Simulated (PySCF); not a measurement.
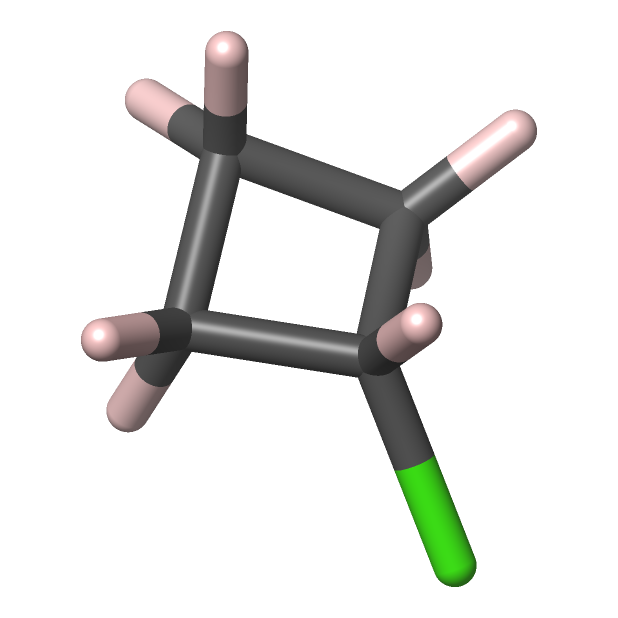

The picture shows a molecular structure as a stick model. Colours: chlorine green, carbon dark grey, hydrogen pink.

**Which formula does it have?**

C4H7Cl, 12 atoms: 4 carbon, 7 hydrogen and 1 chlorine.

**Describe its rings.**

Independent rings (smallest set): 1 of 4 members.

**Write the SMILES.**

ClC1CCC1

**Which point group does it belong to?**

Cs.

**Name some functional groups or characteristic bonds that it holds.**

Among them: C–Cl bond.

More results for the same structure follow; atom numbers are the same in all pictures, views and colours differ. The computed structure is the end point of a PBE0-D3(BJ)/def2-SVP optimisation. No frequency run is at hand to confirm it as a minimum.

Geometry

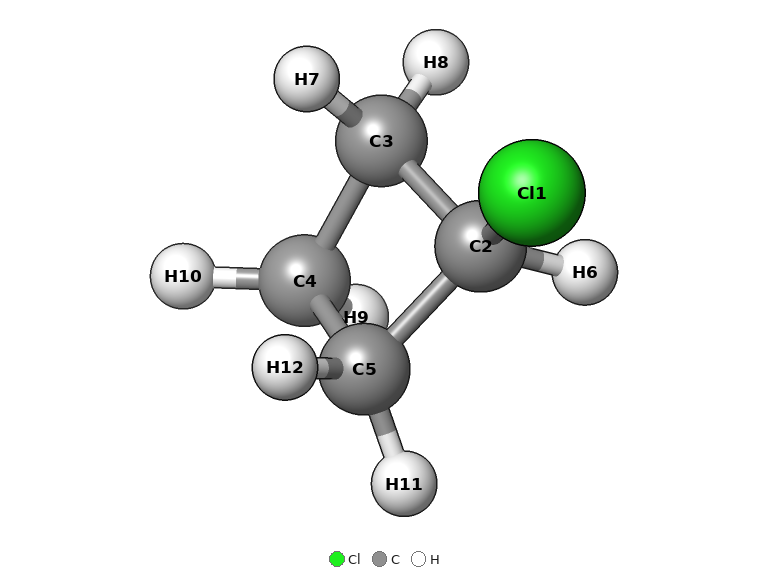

No frequency run is at hand to confirm it as a minimum.

List the bonds and their lengths.

```json
{"bond": "Cl1–C2", "length (Å)": "1.783", "order": "single"}
{"bond": "C2–C3", "length (Å)": "1.531", "order": "single"}
{"bond": "C2–C5", "length (Å)": "1.531", "order": "single"}
{"bond": "C2–H6", "length (Å)": "1.099", "order": "single"}
{"bond": "C3–C4", "length (Å)": "1.543", "order": "single"}
{"bond": "C3–H7", "length (Å)": "1.100", "order": "single"}
{"bond": "C3–H8", "length (Å)": "1.100", "order": "single"}
{"bond": "C4–C5", "length (Å)": "1.543", "order": "single"}
{"bond": "C4–H9", "length (Å)": "1.100", "order": "single"}
{"bond": "C4–H10", "length (Å)": "1.099", "order": "single"}
{"bond": "C5–H11", "length (Å)": "1.100", "order": "single"}
{"bond": "C5–H12", "length (Å)": "1.100", "order": "single"}
```

Levels of theory compared

No frequency run is at hand to confirm it as a minimum. Program: PySCF 2.14.0.

At this fixed geometry, give dipole (D), HOMO energy (eV), HOMO–LUMO gap (eV) at these levels: BHandHLYP/aug-pcX-1 (pcseg-1 on H) (def2-SVPD on Cl); PBE0/pcSseg-1 in tetrahydrofuran (IEF-PCM); ωB97X-D/def2-SVPD; ωB97X-D/def2-SVPD in tetrahydrofuran (IEF-PCM).

| level | dipole (D) | HOMO energy (eV) | HOMO–LUMO gap (eV) |
| --- | --- | --- | --- |
| BHandHLYP/aug-pcX-1 (pcseg-1 on H) (def2-SVPD on Cl) | 2.38 | −9.48 | 10.12 |
| PBE0/pcSseg-1 in tetrahydrofuran (IEF-PCM) | 2.79 | −8.24 | 9.19 |
| ωB97X-D/def2-SVPD | 2.36 | −10.09 | 12.32 |
| ωB97X-D/def2-SVPD in tetrahydrofuran (IEF-PCM) | 2.97 | −10.16 | 12.48 |

NMR shielding

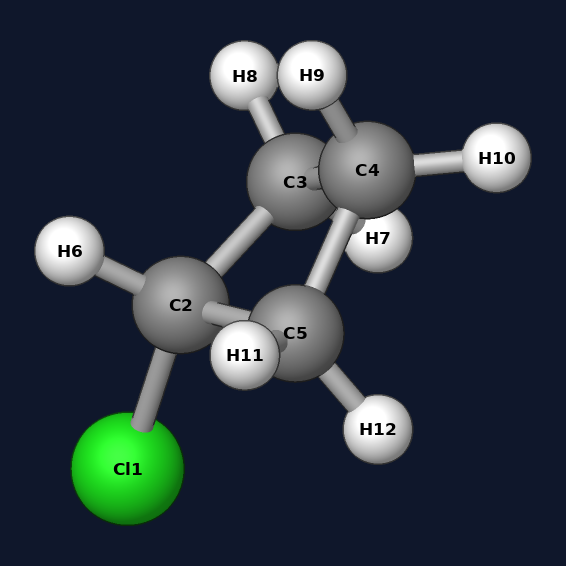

No frequency run is at hand to confirm it as a minimum. Properties computed with GIAO PBE0/pcSseg-1 NMR shielding, non-relativistic, IEF-PCM tetrahydrofuran (PySCF 2.14.0). Principal shieldings σ11 ≤ σ22 ≤ σ33, span Ω = σ33 − σ11, skew κ = 3(σiso − σ22)/Ω.

Give the shielding tensors of the Cl atoms.

| atom | σ11 | σ22 | σ33 | σiso | Ω | κ |
| --- | --- | --- | --- | --- | --- | --- |
| Cl1 | 618.4 | 654.2 | 1067.2 | 779.9 | 448.8 | 0.84 |

Shieldings and span in ppm.

Quadrupole coupling

No frequency run is at hand to confirm it as a minimum. Electric field gradients from the ground-state density, PBE0/pcSseg-1 in tetrahydrofuran (IEF-PCM) (PySCF 2.14.0), non-relativistic apart from any core potentials.

Give the largest field-gradient component, the quadrupole coupling constant and the asymmetry for 35Cl at Cl1 (Q = −81.7 mb), 2H at H6 (Q = 2.86 mb), 2H at H7 (Q = 2.86 mb).

```json
{"atom": "Cl1", "V_zz (a.u.)": "3.578", "e²qQ/h (MHz)": "−68.7", "η": "0.03"}
{"atom": "H6", "V_zz (a.u.)": "0.282", "e²qQ/h (MHz)": "0.189", "η": "0.08"}
{"atom": "H7", "V_zz (a.u.)": "0.288", "e²qQ/h (MHz)": "0.194", "η": "0.02"}
```

Timing: 5 timed runs behind this (inputs of 12 atoms) took 18 to 47 s of wall time each (median 25 s), on one thread (processor not recorded). For example: PBE0/pcSseg-1 NMR shielding, 18 s; TDDFT wB97X-D/def2-SVPD (2 runs), 25 to 27 s each; PBE0-D3(BJ)/def2-SVP geometry optimisation, 47 s. This isn't a like-for-like benchmark.
